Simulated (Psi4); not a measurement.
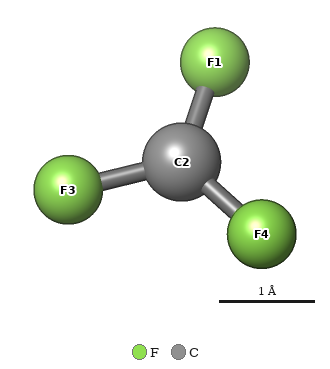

Figure 1. The structure (ball-and-stick view, seen at a tilt; atoms are numbered from 1 in the order of the input). Bond lengths as drawn: C–F 1.23 Å.

Excited-state calculation, with input and output: CF$_{3}$ (charge +1)

- system: CF$_{3}$, charge +1, SMILES F[C+](F)F
- method: TDA (BHLYP)/def2-QZVPP, RKS (Psi4 1.11)

The geometry comes from this level: PBE0-D4/def2-TZVP.

## Input (cf3.py)
```python
import psi4

psi4.set_memory(1600000000)
psi4.set_num_threads(1)
psi4.set_output_file('psi4.out', False)

geom = psi4.geometry("""
1 1
F      0.698600    -0.114600     1.005400
C      0.000000     0.000000     0.000000
F     -0.609500    -0.973400    -0.439400
F     -0.089000     1.088000    -0.566000
symmetry c1
""")

options = {'basis': 'def2-QZVPP', 'puream': True, 'scf_type': 'df', 'dft_radial_points': 99, 'dft_spherical_points': 590, 'save_jk': True}
psi4.set_options(options)

from psi4.driver.procrouting.response.scf_response import tdscf_excitations
E, wfn = psi4.energy('bhhlyp', molecule=geom, return_wfn=True)
states = tdscf_excitations(wfn, states=4, tda=True)
for k, s in enumerate(states, 1):
    print(f"root {k}: {s['EXCITATION ENERGY'] * 27.211386:.4f} eV  f = {s['OSCILLATOR STRENGTH (LEN)']:.4f}  {s['SYMMETRY']}")
print('E =', round(E, 9))
```

Launch command:
```bash
python cf3.py
```

## The program's output
```
Psi4 1.11 release

   => Loading Basis Set <=

    Name: DEF2-QZVPP
    Role: ORBITAL
    Keyword: BASIS

         ---------------------------------------------------------
                                   SCF
                              RKS Reference
                        1 Threads,   1525 MiB Core
         ---------------------------------------------------------

  ==> Geometry <==

    Molecular point group: c1
    Full point group: C1

    Geometry (in Angstrom), charge = 1, multiplicity = 1:

       Center              X                  Y                   Z               Mass
    ------------   -----------------  -----------------  -----------------  -----------------
         F            0.698572464171    -0.114600000000     1.005400000000    18.998403162730
         C           -0.000027535829    -0.000000000000     0.000000000000    12.000000000000
         F           -0.609527535829    -0.973400000000    -0.439400000000    18.998403162730
         F           -0.089027535829     1.088000000000    -0.566000000000    18.998403162730

  Running in c1 symmetry.

  Rotational constants: A =      0.39125  B =      0.39120  C =      0.19561 [cm^-1]
  Rotational constants: A =  11729.33360  B =  11727.96025  C =   5864.32344 [MHz]
  Nuclear repulsion =  130.092792016670501

  Charge       = 1
  Multiplicity = 1
  Electrons    = 32
  Nalpha       = 16
  Nbeta        = 16

  ==> Algorithm <==

  SCF Algorithm Type is DF.
  DIIS enabled.
  MOM disabled.
  Fractional occupation disabled.
  Guess Type is SAD.
  Energy threshold   = 1.00e-06
  Density threshold  = 1.00e-06
  Integral threshold = 1.00e-12

  ==> Primary Basis <==

  Basis Set: DEF2-QZVPP
    Blend: DEF2-QZVPP
    Number of shells: 68
    Number of basis functions: 228
    Number of Cartesian functions: 288
    Spherical Harmonics?: true
    Max angular momentum: 4

  ==> DFT Potential <==

   => LibXC <=

    Version 7.1.2

   => Composite Functional: BHANDHLYP <=

    BHandHLYP Hyb-GGA Exchange-Correlation Functional

    Defined through Gaussian implementation.

    Deriv               =              1
    GGA                 =           TRUE
    Meta                =          FALSE

    Exchange Hybrid     =           TRUE
    MP2 Hybrid          =          FALSE

   => Exchange Functionals <=

    0.5000         Becke 88

   => Exact (HF) Exchange <=

    0.5000               HF

   => Correlation Functionals <=

    1.0000   Lee, Yang & Parr

   => LibXC Density Thresholds  <==

    XC_HYB_GGA_XC_BHANDHLYP:  1.00E-15

   => Molecular Quadrature <=

    Radial Scheme          =       TREUTLER
    Pruning Scheme         =           NONE
    Nuclear Scheme         =       TREUTLER

    Blocking Scheme        =         OCTREE
    BS radius alpha        =              1
    Pruning alpha          =              1
    Radial Points          =             99
    Spherical Points       =            590
    Total Points           =         227719
    Total Blocks           =           1710
    Max Points             =            256
    Max Functions          =            220
    Weights Tolerance      =       1.00E-15

   => Loading Basis Set <=

    Name: (DEF2-QZVPP AUX)
    Role: JKFIT
    Keyword: DF_BASIS_SCF

  ==> Integral Setup <==

  DFHelper Memory: AOs need 0.127 GiB; user supplied 0.127 GiB.
  SCF_SUBTYPE=INCORE selected. In-core MEM_DF algorithm will be used.
  Using in-core AOs.

  ==> MemDFJK: Density-Fitted J/K Matrices <==

    J tasked:                   Yes
    K tasked:                   Yes
    wK tasked:                   No
    Memory [MiB]:               130
    Algorithm:                 Core
    Schwarz Cutoff:           1E-12
    Mask sparsity (%):       2.2738
    Fitting Condition:        1E-10

   => Auxiliary Basis Set <=

  Basis Set: (DEF2-QZVPP AUX)
    Blend: DEF2-UNIVERSAL-JKFIT
    Number of shells: 100
    Number of basis functions: 306
    Number of Cartesian functions: 368
    Spherical Harmonics?: true
    Max angular momentum: 4

  Cached 50.0% of DFT collocation blocks in 0.552 [GiB].

  Minimum eigenvalue in the overlap matrix is 2.5355708693E-04.
  Reciprocal condition number of the overlap matrix is 3.7918182270E-05.
    Using symmetric orthogonalization.

  ==> Pre-Iterations <==

  SCF Guess: Superposition of Atomic Densities via on-the-fly atomic UHF (no occupation information).

   -------------------------
    Irrep   Nso     Nmo
   -------------------------
     A        228     228
   -------------------------
    Total     228     228
   -------------------------

  ==> Iterations <==

                           Total Energy        Delta E     RMS |[F,P]|

   @DF-RKS iter SAD:  -337.62735317968577   -3.37627e+02   0.00000e+00
   @DF-RKS iter   1:  -337.18512103561636    4.42232e-01   2.18529e-03 ADIIS/DIIS
   @DF-RKS iter   2:  -337.17603209297721    9.08894e-03   2.51084e-03 ADIIS/DIIS
   @DF-RKS iter   3:  -337.26817904089972   -9.21469e-02   1.51900e-04 ADIIS/DIIS
   @DF-RKS iter   4:  -337.26849205328426   -3.13012e-04   4.12002e-05 DIIS
   @DF-RKS iter   5:  -337.26852274511475   -3.06918e-05   4.27368e-06 DIIS
   @DF-RKS iter   6:  -337.26852351460184   -7.69487e-07   5.90452e-07 DIIS
  Energy and wave function converged.

  ==> Post-Iterations <==

   Electrons on quadrature grid:
      Ntotal   =   31.9999998587 ; deviation = -1.413e-07

    Orbital Energies [Eh]
    ---------------------

    Doubly Occupied:

       1A    -25.741617     2A    -25.741613     3A    -25.741588
       4A    -11.277290     5A     -1.909190     6A     -1.814922
       7A     -1.814917     8A     -1.171005     9A     -1.097758
      10A     -1.097753    11A     -1.053608    12A     -0.939050
      13A     -0.939042    14A     -0.918722    15A     -0.918718
      16A     -0.888665

    Virtual:

      17A     -0.334243    18A     -0.198234    19A     -0.082955
      20A     -0.070442    21A     -0.070437    22A      0.001340
      23A      0.053024    24A      0.053032    25A      0.120915
      26A      0.143176    27A      0.143180    28A      0.144179
      29A      0.144205    30A      0.248814    31A      0.285868
      32A      0.285881    33A      0.294198    34A      0.331821
      35A      0.343975    36A      0.343988    37A      0.463443
      38A      0.464236    39A      0.464242    40A      0.645980
      41A      0.646292    42A      0.646298    43A      0.836099
      44A      0.836106    45A      1.138280    46A      1.138320
      47A      1.175159    48A      1.176939    49A      1.259960
      50A      1.356043    51A      1.356044    52A      1.363011
      53A      1.363031    54A      1.421114    55A      1.421121
      56A      1.427142    57A      1.427192    58A      1.444338
      59A      1.445334    60A      1.447307    61A      1.525403
      62A      1.525414    63A      1.572426    64A      1.606190
      65A      1.750607    66A      1.750620    67A      1.869756
      68A      1.894789    69A      1.894803    70A      1.903885
      71A      1.903929    72A      1.918607    73A      2.343260
      74A      2.343305    75A      2.408349    76A      2.408359
      77A      2.496670    78A      2.664046    79A      2.664093
      80A      2.731627    81A      2.765103    82A      2.909326
      83A      3.103123    84A      3.103143    85A      3.693688
      86A      3.808903    87A      3.808931    88A      3.853890
      89A      3.853900    90A      3.877528    91A      3.882516
      92A      3.943713    93A      4.091688    94A      4.091722
      95A      4.245376    96A      4.245408    97A      4.323922
      98A      4.326286    99A      4.326307   100A      4.540298
     101A      4.554461   102A      4.554485   103A      4.724462
     104A      4.737693   105A      4.737789   106A      4.761016
     107A      4.870888   108A      4.991749   109A      4.991792
     110A      5.024105   111A      5.031497   112A      5.031546
     113A      5.178856   114A      5.178904   115A      5.190475
     116A      5.190540   117A      5.326332   118A      5.427122
     119A      5.427618   120A      5.427623   121A      5.469638
     122A      5.469646   123A      5.596775   124A      5.689964
     125A      5.689992   126A      5.695819   127A      5.711698
     128A      5.791777   129A      5.791783   130A      5.919325
     131A      5.919371   132A      5.940868   133A      5.940886
     134A      5.984442   135A      5.984480   136A      6.138854
     137A      6.157505   138A      6.203118   139A      6.203188
     140A      6.268270   141A      6.363591   142A      6.458193
     143A      6.966804   144A      6.966817   145A      7.363776
     146A      7.411077   147A      7.425495   148A      7.449023
     149A      7.449090   150A      7.830955   151A      7.831206
     152A      9.741257   153A      9.741386   154A      9.937543
     155A     11.198626   156A     11.198627   157A     11.204365
     158A     11.204916   159A     11.204918   160A     11.209654
     161A     11.212311   162A     11.212314   163A     11.239972
     164A     11.350140   165A     11.364770   166A     11.364796
     167A     11.522168   168A     11.522225   169A     11.530836
     170A     11.530876   171A     11.791179   172A     11.884737
     173A     11.884756   174A     12.105022   175A     12.105080
     176A     12.292999   177A     12.339848   178A     12.528026
     179A     12.615146   180A     12.874577   181A     12.874657
     182A     14.411363   183A     14.411371   184A     14.437793
     185A     14.452826   186A     14.452832   187A     14.481373
     188A     14.693653   189A     14.693694   190A     14.771908
     191A     14.771924   192A     14.809535   193A     14.827994
     194A     14.853424   195A     14.853503   196A     15.173928
     197A     15.539502   198A     15.545388   199A     15.545391
     200A     15.638125   201A     15.638145   202A     15.692564
     203A     15.730965   204A     15.743162   205A     15.743166
     206A     15.747150   207A     15.998300   208A     15.998301
     209A     16.075046   210A     16.075078   211A     16.125212
     212A     16.183750   213A     16.283262   214A     16.283353
     215A     16.622598   216A     16.706061   217A     16.706192
     218A     17.088168   219A     17.088185   220A     17.109932
     221A     28.010598   222A     54.747459   223A     54.747475
     224A     54.800392   225A    147.509912   226A    286.649529
     227A    286.649541   228A    286.695328

    Final Occupation by Irrep:
              A
    DOCC [    16 ]
    NA   [    16 ]
    NB   [    16 ]

  @DF-RKS Final Energy:  -337.26852351460184

   => Energetics <=

    Nuclear Repulsion Energy =            130.0927920166705007
    One-Electron Energy =                -715.0352227988844334
    Two-Electron Energy =                 266.5172974205918308
    DFT Exchange-Correlation Energy =     -18.8433901529797119
    Empirical Dispersion Energy =           0.0000000000000000
    VV10 Nonlocal Energy =                  0.0000000000000000
    Total Energy =                       -337.2685235146018385

Computation Completed

Properties will be evaluated at   0.000000,   0.000000,   0.000000 [a0]

Properties computed using the SCF density matrix

 Multipole Moments:

 ------------------------------------------------------------------------------------
     Multipole            Electronic (a.u.)      Nuclear  (a.u.)        Total (a.u.)
 ------------------------------------------------------------------------------------

 L = 1.  Multiply by 2.5417464519 to convert [e a0] to [Debye]
 Dipole X            :         -0.0000334           -0.0000164           -0.0000498
 Dipole Y            :          0.0000150            0.0000000            0.0000150
 Dipole Z            :          0.0000039            0.0000000            0.0000039
 Magnitude           :                                                    0.0000522

 ------------------------------------------------------------------------------------

	total time  =         18 seconds =       0.30 minutes

******************************************************************************************
**********                               WARNING                                **********
**********       The names of excited state variables changed between 1.5       **********
**********     and 1.6. For a quick solution, remove the symmetry specifier     **********
**********   from the variable name. For full details, see 'Notes on Psivars'   **********
**********                        in the documentation.                         **********
******************************************************************************************

         ---------------------------------------------------------
                         TDSCF excitation energies
         ---------------------------------------------------------

  ==> Options <==

     Residual threshold  : 1.0000e-04
     Initial guess       : denominators
     Reference           : RHF
     Solver type         : TDA (Davidson)

  ==> Requested Excitations <==

      4 singlet states with A symmetry

  ==> Seeking the lowest 4 singlet states with A symmetry

                         Generalized Davidson Solver

  ==> Options <==

    Max number of iterations        = 60
    Eigenvector tolerance           = 1.0000e-04
    Max number of expansion vectors = 800

  => Iterations <=
                           Max[D[value]]     Max[|R|]   # vectors
  DavidsonSolver iter   1:   4.92755e-01  2.38714e-01     16
  DavidsonSolver iter   2:   4.25763e-02  5.36309e-02     20
  DavidsonSolver iter   3:   1.63050e-03  9.50354e-03     24
  DavidsonSolver iter   4:   3.50378e-05  1.65998e-03     28
  DavidsonSolver iter   5:   1.03123e-06  3.03759e-04     31
  DavidsonSolver iter   6:   2.93361e-08  6.29152e-05     32      Converged

******************************************************************************************
**********                               WARNING                                **********
**********  Length-gauge rotatory strengths are **NOT** gauge-origin invariant  **********
******************************************************************************************

                                    Excitation Energy         Total Energy        Oscillator Strength             Rotatory Strength
     #   Sym: GS->ES (Trans)        au              eV              au          au (length)    au (velocity)    au (length)    au (velocity)
    ---- -------------------- --------------- --------------- --------------- --------------- --------------- --------------- ---------------
     1        A->A (1 A)       0.35808         9.74384        -336.91044       0.0000          0.0000         -0.0000          0.0000
     2        A->A (1 A)       0.40653         11.06217       -336.86200       0.0000          0.0000         -0.0000          0.0000
     3        A->A (1 A)       0.40653         11.06235       -336.86199       0.0000          0.0000          0.0000         -0.0000
     4        A->A (1 A)       0.44851         12.20464       -336.82001       0.1515          0.0188         -0.0000         -0.0000

Contributing excitations
Only contributions with abs(coeff) > 1.00e-01 will be printed:

Excited State    1 (1 A):   0.35808 au   127.24 nm f = 0.0000
  Sums of squares: Xssq =  1.000000e+00
     16a  ->  17a    -0.997930 (99.586%)

Excited State    2 (1 A):   0.40653 au   112.08 nm f = 0.0000
  Sums of squares: Xssq =  1.000000e+00
     13a  ->  17a    -0.997342 (99.469%)

Excited State    3 (1 A):   0.40653 au   112.08 nm f = 0.0000
  Sums of squares: Xssq =  1.000000e+00
     12a  ->  17a    -0.997342 (99.469%)

Excited State    4 (1 A):   0.44851 au   101.59 nm f = 0.1515
  Sums of squares: Xssq =  1.000000e+00
     12a  ->  18a    -0.150804 ( 2.274%)
     14a  ->  17a    -0.855071 (73.115%)
     15a  ->  17a    -0.425470 (18.102%)

******************************************************************************************
**********                               WARNING                                **********
**********       The names of excited state variables changed between 1.5       **********
**********     and 1.6. For a quick solution, remove the symmetry specifier     **********
**********   from the variable name. For full details, see 'Notes on Psivars'   **********
**********                        in the documentation.                         **********
******************************************************************************************
```

## Standard output
```
root 1: 9.7438 eV  f = 0.0000  A
root 2: 11.0622 eV  f = 0.0000  A
root 3: 11.0623 eV  f = 0.0000  A
root 4: 12.2046 eV  f = 0.1515  A
E = -337.268523515
```

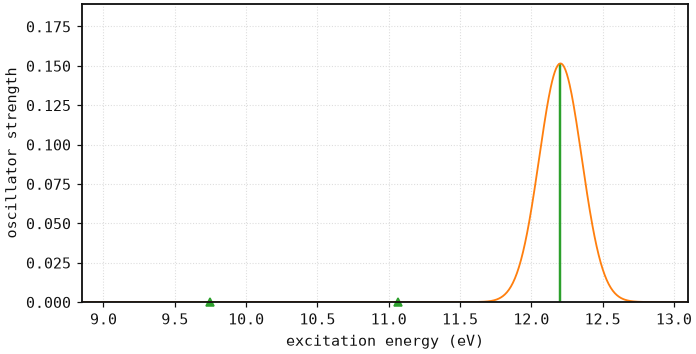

Figure 2. Computed excitations as sticks (degenerate states added up, dark ones marked on the axis), with a Gaussian envelope of 0.35 eV full width at half maximum, scaled to the tallest. Of the 4 states the lowest lies at 9.74 eV (f = 0.000); the strongest line is at 12.20 eV, or 102 nm (f = 0.151).

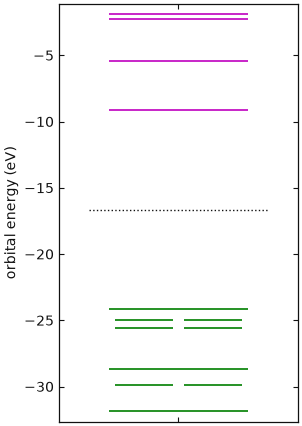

Figure 3. Orbital energies near the frontier; the dotted line parts filled from empty levels, and levels within 0.02 eV of each other stand side by side. Highest filled −24.18 eV, lowest empty −9.10 eV, 15.08 eV apart.

## Results in brief

| quantity | value |
| --- | --- |
| outcome | converged |
| total energy | −337.268524 hartree |
| basis functions | 228 |
| HOMO | −24.18 eV |
| LUMO | −9.10 eV |
| lowest excitation | 9.74 eV |
| hardware | 1 thread of Intel Xeon (Sapphire Rapids), 64 GiB of memory available, shared host |
| wall time | 76 s |
| peak memory | 0.93 GiB |
